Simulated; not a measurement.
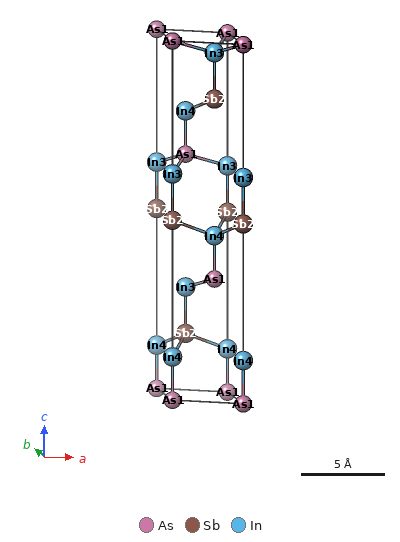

Figure 1. The structure as given in the input (ball-and-stick view of the cell 3 times as large as that of the calculation, set on its symmetry axes, seen slightly off an axis; atoms are numbered from 1 in the order of the input). An atom can appear more than once, as a periodic image. Near neighbours in the periodic cell (some may lie outside the picture): As has 4 In at 2.65 to 2.71 Å; Sb has 4 In at 2.79 to 2.84 Å; In has 3 As at 2.71 Å and 1 Sb at 2.84 Å; In has 1 As at 2.65 Å and 3 Sb at 2.79 Å.

**Molecular dynamics of In$_{2}$SbAs (part 1 of 3)**

System: In$_{2}$SbAs (4 atoms in the cell).
Method: DFT, r2SCAN, plane waves, PAW, no spin polarisation.

The structure was built on a prototype by a generator; it need not be a known phase. The geometry comes from this level: r2SCAN. It belongs to a series of runs on one base structure; here: npt_langevin at 1700 K. Figures and captions count atoms from 1; the log counts them from 0 in places.

## Input
```yaml
crystal:
  lattice:
    - [2.2412365797, 1.2939785426, 7.319676638]
    - [-2.2412365797, 1.2939785426, 7.319676638]
    - [0.0, -2.5879570852, 7.319676638]
  atoms:
    - { symbol: As, position: [-0.0003612072, -0.0003612072, -0.0003612072] }
    - { symbol: Sb, position: [0.5005308468, 0.5005308468, 0.5005308468] }
    - { symbol: In, position: [0.6297152501, 0.6297152501, 0.6297152501] }
    - { symbol: In, position: [0.1201151102, 0.1201151102, 0.1201151102] }
kpoints:
  mp_grid: { grid: [4, 4, 4] }
hamiltonian:
  xc: r2scan
scf:
  occupations: { method: fermi_dirac, width: 0.146 }
md:
  ensemble: npt_langevin
  temperature: 1700
  timestep: 2.0
  n_steps: 40
  initial_velocities: maxwell_boltzmann
  seed: 984
```

Machine: 4 threads of Arm Neoverse V2, 24 GiB of memory available, shared host.

Command:
```bash
dft run input.yaml --threads 4 --pin off --max-ram 3686MiB --backend cpu --events-out ev --progress --plain --runs-dir out
```

## What the program printed
```
Warning: md: disabling space-group detection — thermal motion breaks the input geometry's symmetry, so no spatial operation reduces the k-mesh or symmetrises the density; time reversal is kept, so that k and −k are solved as one point where they differ and the mesh holds both, and exact exchange and, on two spinor components, a DFT+U term hold to it where the run has them: on two components no moment then forms, and a state that bears one, which a typed moment (crystal.atoms[].spin; refused beside efield: under a hybrid functional) reaches, can lie lower, under hf by electronvolts; crystal.symmetry.detect: false (a key that needs symmetry detection or time reversal refuses this as the deck is read) with time_reversal: false beside it drops time reversal too
basis.fft_grid_basis auto: the FFT boxes are laid along the combinations [[1, 0, -1], [0, 1, -1], [0, 0, 1]] of the cell's own vectors, 4.482, 4.482 and 7.764 Å long. The dense box has 36×36×60 points. Along the cell's own vectors, as sized, it would have 60×60×60, 2.78 times as many. Of the 6 symmetry operations that the crystal satisfies within crystal.symmetry.tolerance (time reversal apart; of a slab, those that keep its plane) the dense box along the cell's own vectors carries 6, and the one as laid loses 4 of those. basis.fft_grid_basis: typed keeps the cell's own vectors: state it where this run's energies or levels are differenced outside the engine with another run's, or held beside a run that keeps those vectors.
band count auto-derived: 35 (N_el = 56.0; filled up to band 28; 34 by the electrons, moments and atoms)
Engine: dft, aarch64-unknown-linux-gnu
Pseudopotentials: kind: paw
Pseudopotential: As, paw, valence charge 15, recommended cutoff 500 eV (meta_gga), As.paw
Pseudopotential: Sb, paw, valence charge 15, recommended cutoff 500 eV (meta_gga), Sb.paw
Pseudopotential: In, paw, valence charge 13, recommended cutoff 500 eV (meta_gga), In.paw
Functional definition: r2SCAN
  parameter k0 = 0.174
  parameter k1 = 0.065
  parameter a1 = 4.9479
  exchange = r2scan_x(k0 = k0, k1 = k1, a1 = a1)
  correlation = r2scan_c
Crystal: 4 atoms, lattice volume = 127.367 Å³
Basis set: ecut = 500 eV (smoothed over ±3.0 %; plane waves to 520.2 eV, density to 2080.8 eV), 3405 PW (Γ), FFT grids on a1−a3, a2−a3, a3, exchange–correlation on 144×144×240 points (64 copies of the dense FFT grid, shifted against one another)
Bands: 35, of which v1, the nominal top of the filled ones, is band 28 counted from 1 (27 counted from 0)
Symmetry: 1 space group operations
k-points: 36 of 64 (time reversal used)
Non-local potential: As, projectors of the file, l = 0: 2, l = 1: 2, l = 2: 3, l = 3: 1
Non-local potential: Sb, projectors of the file, l = 0: 2, l = 1: 2, l = 2: 2, l = 3: 2
Non-local potential: In, projectors of the file, l = 0: 2, l = 1: 2, l = 2: 2, l = 3: 2
PAW form: soft (Blöchl's): semilocal exchange-correlation on the pseudo side does not see the compensation charge
PAW frozen core: As, regenerated for the run's functional (the file was generated under x = pbe(κ = 0.804, μ = 0.2195149727645171), c = pbe(β = 0.06672455060314922))
PAW frozen core: Sb, regenerated for the run's functional (the file was generated under x = pbe(κ = 0.804, μ = 0.2195149727645171), c = pbe(β = 0.06672455060314922))
PAW frozen core: In, regenerated for the run's functional (the file was generated under x = pbe(κ = 0.804, μ = 0.2195149727645171), c = pbe(β = 0.06672455060314922))
PAW one-centre angular grid: As, 590 points (default); XC on 160 Gauss nodes
PAW one-centre angular grid: Sb, 590 points (default); XC on 160 Gauss nodes
PAW one-centre angular grid: In, 590 points (default); XC on 289 of its mesh's 2783 points in the sphere
Initial density: superposition of atomic densities (neutral atoms: chi_scale 0, normalization atom), corrected by the library's trained network
Initial wavefunctions: pseudopotential atomic-orbital guess
Functional: x = r2scan, c = r2scan; τ floored in thin density (d = 2e-4 eV/Å³)
SCF iter   1: F=—  HF=-22588.378927 eV  |F-HF|=—  |Δ(HF+E_count)|=         —  Δρ=6.08e-3  dr2=2.60e-2  dr2_τ=1.37e-2  ethr=1.77e-3  ⟨swp⟩=7.4  Hψ=5769  notcnv=0
preconditioner: auto → Resta (q_TF=auto, 2.379 Å⁻¹)  ε∞=2.8  [insulator: Δε(μ)=0.403 eV  Ē_g=14.629 eV  σ=0.146 eV  W_gap=0.57  n_scr=28 (ndim 8)  ℏωp=19.7 eV  f_vac=0.115  D(μ)=0.31/eV (n_scr^D=0)  ε∞_Penn≈2.8]
SCF iter   2: F=—  HF=-22588.393028 eV  |F-HF|=—  |Δ(HF+E_count)|=   1.41e-2  Δρ=2.48e-3  dr2=4.73e-3  dr2_τ=1.58e-4  ethr=4.65e-5  ⟨swp⟩=2.0  Hψ=2764  notcnv=0
SCF iter   3: F=—  HF=-22588.393656 eV  |F-HF|=—  |Δ(HF+E_count)|=   6.28e-4  Δρ=7.97e-4  dr2=6.82e-4  dr2_τ=1.18e-5  ethr=8.45e-6  ⟨swp⟩=2.0  Hψ=2056  notcnv=0
SCF iter   4: F=—  HF=-22588.393791 eV  |F-HF|=—  |Δ(HF+E_count)|=   1.34e-4  Δρ=1.79e-4  dr2=5.27e-5  dr2_τ=1.45e-6  ethr=1.22e-6  ⟨swp⟩=2.0  Hψ=2265  notcnv=0
SCF iter   5: F=—  HF=-22588.393791 eV  |F-HF|=—  |Δ(HF+E_count)|=   7.43e-7  Δρ=6.43e-5  dr2=6.11e-6  dr2_τ=1.30e-7  ethr=9.42e-8  ⟨swp⟩=2.0  Hψ=2267  notcnv=0
SCF iter   6: F=—  HF=-22588.393793 eV  |F-HF|=—  |Δ(HF+E_count)|=   1.60e-6  Δρ=1.69e-5  dr2=8.11e-7  dr2_τ=7.44e-9  ethr=1.09e-8  ⟨swp⟩=2.0  Hψ=2095  notcnv=0
SCF iter   7: F=—  HF=-22588.393772 eV  |F-HF|=—  |Δ(HF+E_count)|=   2.14e-5  Δρ=5.38e-6  dr2=4.70e-8  dr2_τ=1.15e-9  ethr=1.45e-9  ⟨swp⟩=2.0  Hψ=2091  notcnv=0
SCF iter   8: F=—  HF=-22588.393772 eV  |F-HF|=—  |Δ(HF+E_count)|=   2.75e-8  Δρ=1.85e-6  dr2=8.34e-9  dr2_τ=3.51e-10  ethr=8.40e-11  ⟨swp⟩=2.0  Hψ=2274  notcnv=0
SCF iter   9: F=-22588.393772 eV  HF=-22588.393772 eV  |F-HF|=9.46e-11  |Δ(HF+E_count)|=  5.38e-10  Δρ=5.14e-7  dr2=4.50e-10  dr2_τ=9.34e-12  ethr=7.14e-12  ⟨swp⟩=5.0  Hψ=4062  notcnv=0
SCF 1 converged in 9 iterations: F = -22588.393772 eV  dr2 = 4.50e-10
  greatest PAW one-centre occupation: 0.999 electrons in one spin orbital (limit 2), on the As atom at site 0 (counted from 0), in its partial waves of l = 2
md step     0: t =     0.00 fs  T =  1275.0 K  F+E_penalty+E_count = -22588.39377161 eV  E_kin = 0.659226 eV  conserved = -22588.44461625 eV  P_inst = 0.7651 GPa  V = 127.3673 Å³  selection 1  (9 SCF iters)
Crystal: 4 atoms, lattice volume = 127.397 Å³
Basis set: ecut = 500 eV (smoothed over ±3.0 %; plane waves to 520.2 eV, density to 2080.8 eV), 3447 PW (Γ), FFT grids on a1−a3, a2−a3, a3, exchange–correlation on 144×144×240 points (64 copies of the dense FFT grid, shifted against one another)
Initial density: handed on by an earlier stage of this run
Initial wavefunctions: those handed on with the density
iter 1 solved again at ethr=1.89e-6 eV; its pass at ethr=3.10e-3 eV (dr2=1.06e-3 eV) is discarded
SCF iter   1: F=—  HF=-22588.385605 eV  |F-HF|=—  |Δ(HF+E_count)|=         —  Δρ=9.00e-4  dr2=1.05e-3  dr2_τ=6.69e-3  ethr=1.89e-6  ⟨swp⟩=2.0  Hψ=7352  notcnv=0
preconditioner: auto → Resta (q_TF=auto, 2.379 Å⁻¹)  ε∞=2.8  [insulator: Δε(μ)=0.368 eV  Ē_g=14.563 eV  σ=0.146 eV  W_gap=0.54  n_scr=28 (ndim 8)  ℏωp=19.7 eV  f_vac=0.109  D(μ)=0.33/eV (n_scr^D=0)  ε∞_Penn≈2.8]
SCF iter   2: F=—  HF=-22588.391804 eV  |F-HF|=—  |Δ(HF+E_count)|=   6.20e-3  Δρ=3.94e-4  dr2=1.66e-4  dr2_τ=1.45e-5  ethr=1.88e-6  ⟨swp⟩=2.2  Hψ=1929  notcnv=0
SCF iter   3: F=—  HF=-22588.391819 eV  |F-HF|=—  |Δ(HF+E_count)|=   1.49e-5  Δρ=2.38e-4  dr2=5.32e-5  dr2_τ=8.36e-7  ethr=2.97e-7  ⟨swp⟩=1.5  Hψ=1292  notcnv=0
SCF iter   4: F=—  HF=-22588.391840 eV  |F-HF|=—  |Δ(HF+E_count)|=   2.16e-5  Δρ=2.74e-5  dr2=1.12e-6  dr2_τ=9.21e-8  ethr=9.50e-8  ⟨swp⟩=2.0  Hψ=1578  notcnv=0
SCF iter   5: F=—  HF=-22588.391815 eV  |F-HF|=—  |Δ(HF+E_count)|=   2.52e-5  Δρ=1.42e-5  dr2=2.91e-7  dr2_τ=5.63e-9  ethr=2.00e-9  ⟨swp⟩=2.0  Hψ=2269  notcnv=0
SCF iter   6: F=—  HF=-22588.391815 eV  |F-HF|=—  |Δ(HF+E_count)|=   7.96e-8  Δρ=5.66e-6  dr2=4.90e-8  dr2_τ=1.01e-9  ethr=5.20e-10  ⟨swp⟩=2.0  Hψ=2270  notcnv=0
SCF iter   7: F=—  HF=-22588.391815 eV  |F-HF|=—  |Δ(HF+E_count)|=   3.22e-8  Δρ=1.61e-6  dr2=4.18e-9  dr2_τ=2.12e-10  ethr=8.74e-11  ⟨swp⟩=2.0  Hψ=2273  notcnv=0
SCF iter   8: F=-22588.391815 eV  HF=-22588.391815 eV  |F-HF|=2.58e-10  |Δ(HF+E_count)|=   2.71e-9  Δρ=4.53e-7  dr2=2.68e-10  dr2_τ=5.12e-12  ethr=7.14e-12  ⟨swp⟩=4.8  Hψ=4106  notcnv=0
SCF 2 converged in 8 iterations: F = -22588.391815 eV  dr2 = 2.68e-10
md step     1: t =     2.00 fs  T =  1211.3 K  F+E_penalty+E_count = -22588.39181524 eV  E_kin = 0.626276 eV  conserved = -22588.44456836 eV  P_inst = 0.7511 GPa  V = 127.3969 Å³  selection 1  (8 SCF iters)
[... from here on the SCF iterations and repeated set-up lines of each step are left out, up to the last step ...]
SCF 3 converged in 8 iterations: F = -22588.384499 eV  dr2 = 2.78e-10
md step     2: t =     4.00 fs  T =  1468.0 K  F+E_penalty+E_count = -22588.38449855 eV  E_kin = 0.759025 eV  conserved = -22588.44466551 eV  P_inst = 0.8830 GPa  V = 127.4524 Å³  selection 1  (8 SCF iters)
SCF 4 converged in 9 iterations: F = -22588.371775 eV  dr2 = 3.40e-9
md step     3: t =     6.00 fs  T =  1518.5 K  F+E_penalty+E_count = -22588.37177503 eV  E_kin = 0.785149 eV  conserved = -22588.44458061 eV  P_inst = 0.9438 GPa  V = 127.5040 Å³  selection 1  (9 SCF iters)
SCF 5 converged in 9 iterations: F = -22588.354777 eV  dr2 = 3.11e-9
md step     4: t =     8.00 fs  T =  1458.5 K  F+E_penalty+E_count = -22588.35477708 eV  E_kin = 0.754111 eV  conserved = -22588.44454233 eV  P_inst = 0.9565 GPa  V = 127.5916 Å³  selection 1  (9 SCF iters)
SCF 6 converged in 7 iterations: F = -22588.332901 eV  dr2 = 1.22e-9
md step     5: t =    10.00 fs  T =  1468.6 K  F+E_penalty+E_count = -22588.33290120 eV  E_kin = 0.759347 eV  conserved = -22588.44459920 eV  P_inst = 1.0153 GPa  V = 127.6787 Å³  selection 1  (7 SCF iters)
SCF 7 converged in 7 iterations: F = -22588.306163 eV  dr2 = 2.76e-9
md step     6: t =    12.00 fs  T =  1407.9 K  F+E_penalty+E_count = -22588.30616258 eV  E_kin = 0.727937 eV  conserved = -22588.44454455 eV  P_inst = 1.0883 GPa  V = 127.6935 Å³  selection 1  (7 SCF iters)
SCF 8 converged in 7 iterations: F = -22588.275806 eV  dr2 = 1.93e-9
md step     7: t =    14.00 fs  T =  1211.0 K  F+E_penalty+E_count = -22588.27580564 eV  E_kin = 0.626139 eV  conserved = -22588.44451814 eV  P_inst = 1.1415 GPa  V = 127.6393 Å³  selection 1  (7 SCF iters)
SCF 9 converged in 8 iterations: F = -22588.241032 eV  dr2 = 6.64e-10
md step     8: t =    16.00 fs  T =  1240.0 K  F+E_penalty+E_count = -22588.24103228 eV  E_kin = 0.641140 eV  conserved = -22588.44454207 eV  P_inst = 1.3105 GPa  V = 127.5697 Å³  selection 1  (8 SCF iters)
SCF 10 converged in 6 iterations: F = -22588.203056 eV  dr2 = 3.48e-9
md step     9: t =    18.00 fs  T =  1114.7 K  F+E_penalty+E_count = -22588.20305571 eV  E_kin = 0.576364 eV  conserved = -22588.44446921 eV  P_inst = 1.4084 GPa  V = 127.5394 Å³  selection 1  (6 SCF iters)
SCF 11 converged in 9 iterations: F = -22588.162712 eV  dr2 = 2.69e-9
md step    10: t =    20.00 fs  T =  1222.7 K  F+E_penalty+E_count = -22588.16271155 eV  E_kin = 0.632180 eV  conserved = -22588.44448931 eV  P_inst = 1.6099 GPa  V = 127.5311 Å³  selection 1  (9 SCF iters)
SCF 12 converged in 7 iterations: F = -22588.120059 eV  dr2 = 1.58e-9
md step    11: t =    22.00 fs  T =  1209.5 K  F+E_penalty+E_count = -22588.12005941 eV  E_kin = 0.625381 eV  conserved = -22588.44441157 eV  P_inst = 1.7592 GPa  V = 127.5456 Å³  selection 1  (7 SCF iters)
SCF 13 converged in 6 iterations: F = -22588.081234 eV  dr2 = 2.47e-9
md step    12: t =    24.00 fs  T =   909.7 K  F+E_penalty+E_count = -22588.08123431 eV  E_kin = 0.470358 eV  conserved = -22588.44424429 eV  P_inst = 1.7590 GPa  V = 127.5895 Å³  selection 1  (6 SCF iters)
SCF 14 converged in 6 iterations: F = -22588.044048 eV  dr2 = 6.48e-10
md step    13: t =    26.00 fs  T =   984.0 K  F+E_penalty+E_count = -22588.04404771 eV  E_kin = 0.508786 eV  conserved = -22588.44427977 eV  P_inst = 1.9131 GPa  V = 127.6291 Å³  selection 1  (6 SCF iters)
SCF 15 converged in 7 iterations: F = -22588.007862 eV  dr2 = 2.42e-9
md step    14: t =    28.00 fs  T =   933.2 K  F+E_penalty+E_count = -22588.00786194 eV  E_kin = 0.482525 eV  conserved = -22588.44417255 eV  P_inst = 2.0216 GPa  V = 127.6348 Å³  selection 1  (7 SCF iters)
SCF 16 converged in 7 iterations: F = -22587.976552 eV  dr2 = 1.95e-9
md step    15: t =    30.00 fs  T =  1029.1 K  F+E_penalty+E_count = -22587.97655239 eV  E_kin = 0.532110 eV  conserved = -22588.44415001 eV  P_inst = 2.1859 GPa  V = 127.6174 Å³  selection 1  (7 SCF iters)
SCF 17 converged in 6 iterations: F = -22587.948985 eV  dr2 = 3.16e-9
md step    16: t =    32.00 fs  T =   999.2 K  F+E_penalty+E_count = -22587.94898452 eV  E_kin = 0.516624 eV  conserved = -22588.44413310 eV  P_inst = 2.2843 GPa  V = 127.5895 Å³  selection 1  (6 SCF iters)
SCF 18 converged in 7 iterations: F = -22587.923106 eV  dr2 = 1.09e-9
md step    17: t =    34.00 fs  T =  1119.5 K  F+E_penalty+E_count = -22587.92310584 eV  E_kin = 0.578825 eV  conserved = -22588.44421831 eV  P_inst = 2.4544 GPa  V = 127.5236 Å³  selection 1  (7 SCF iters)
SCF 19 converged in 6 iterations: F = -22587.901032 eV  dr2 = 3.61e-9
md step    18: t =    36.00 fs  T =   994.4 K  F+E_penalty+E_count = -22587.90103179 eV  E_kin = 0.514164 eV  conserved = -22588.44419315 eV  P_inst = 2.5174 GPa  V = 127.4208 Å³  selection 1  (6 SCF iters)
SCF 20 converged in 6 iterations: F = -22587.886611 eV  dr2 = 1.25e-9
md step    19: t =    38.00 fs  T =   975.4 K  F+E_penalty+E_count = -22587.88661147 eV  E_kin = 0.504315 eV  conserved = -22588.44418080 eV  P_inst = 2.5776 GPa  V = 127.3709 Å³  selection 1  (6 SCF iters)
SCF 21 converged in 8 iterations: F = -22587.874704 eV  dr2 = 3.57e-9
md step    20: t =    40.00 fs  T =  1256.0 K  F+E_penalty+E_count = -22587.87470441 eV  E_kin = 0.649416 eV  conserved = -22588.44426750 eV  P_inst = 2.7487 GPa  V = 127.3489 Å³  selection 1  (8 SCF iters)
SCF 22 converged in 6 iterations: F = -22587.864895 eV  dr2 = 1.97e-9
md step    21: t =    42.00 fs  T =  1453.5 K  F+E_penalty+E_count = -22587.86489458 eV  E_kin = 0.751515 eV  conserved = -22588.44433619 eV  P_inst = 2.8849 GPa  V = 127.3025 Å³  selection 1  (6 SCF iters)
SCF 23 converged in 6 iterations: F = -22587.858758 eV  dr2 = 2.78e-9
md step    22: t =    44.00 fs  T =  1449.1 K  F+E_penalty+E_count = -22587.85875841 eV  E_kin = 0.749225 eV  conserved = -22588.44439482 eV  P_inst = 2.9052 GPa  V = 127.2905 Å³  selection 1  (6 SCF iters)
SCF 24 converged in 6 iterations: F = -22587.854586 eV  dr2 = 5.39e-10
md step    23: t =    46.00 fs  T =  1610.6 K  F+E_penalty+E_count = -22587.85458635 eV  E_kin = 0.832754 eV  conserved = -22588.44444651 eV  P_inst = 2.9876 GPa  V = 127.2812 Å³  selection 1  (6 SCF iters)
SCF 25 converged in 6 iterations: F = -22587.850229 eV  dr2 = 1.81e-9
md step    24: t =    48.00 fs  T =  1411.9 K  F+E_penalty+E_count = -22587.85022888 eV  E_kin = 0.730000 eV  conserved = -22588.44439810 eV  P_inst = 2.9375 GPa  V = 127.1943 Å³  selection 1  (6 SCF iters)
SCF 26 converged in 6 iterations: F = -22587.845797 eV  dr2 = 5.90e-10
```

The r2SCAN dynamics run behind this (4 atoms in its input) took 4.7 min of wall time on 4 threads of Arm Neoverse V2. The machine was shared, and the program was a development build.
